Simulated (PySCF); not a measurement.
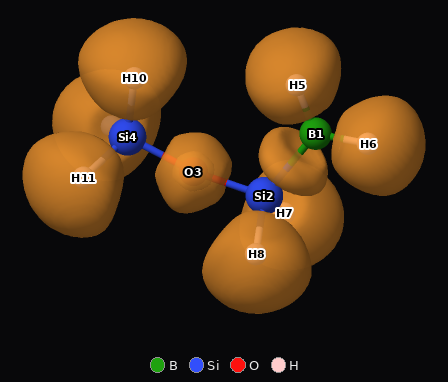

*BH₇OSi₂. Isosurface of the electron localisation function at 0.75 (orange), seen at a tilt. Only the valence region is drawn (cores and ρ < 0.01 e/Å³ removed).*

Geometry: GFN2-xTB.

Method: PySCF, wB97X-D/def2-SVPD, SCF density, gas phase.

```xyz
11

B     2.2246   -0.1197    0.0344
Si    0.5627   -0.9508    0.6389
O    -0.7586   -0.1635    0.0841
Si   -1.8379    0.8620   -0.5314
H     2.2496    0.8378   -0.6380
H     3.2593   -0.5724    0.3416
H     0.3319   -2.3334    0.1772
H     0.3568   -0.9653    2.1004
H    -2.6113    0.1017   -1.5111
H    -1.1142    1.9678   -1.1635
H    -2.6576    1.3385    0.5812
```

### Identify the bonds, lone pairs and shells in this picture.

The ELF exceeds this value in one region between bonded B–Si atoms (shared pairs), seven regions around hydrogen nuclei and one region wrapped around O (its lone pairs, merged into a ring or cap).

Values along some short contacts:
Si–O (1.61 Å): the ELF peaks at about 0.85 between the atoms; a polar covalent bond. Si–B (1.95 Å): the ELF peaks at about 1 between the atoms: a covalent bond.

Timing: the TDDFT wB97X-D/def2-SVPD run behind this (11 atoms in its input) needed 32 s on one thread of Arm Neoverse N1, with a peak memory of 0.62 GiB. The host was shared with other jobs, which can slow a run.
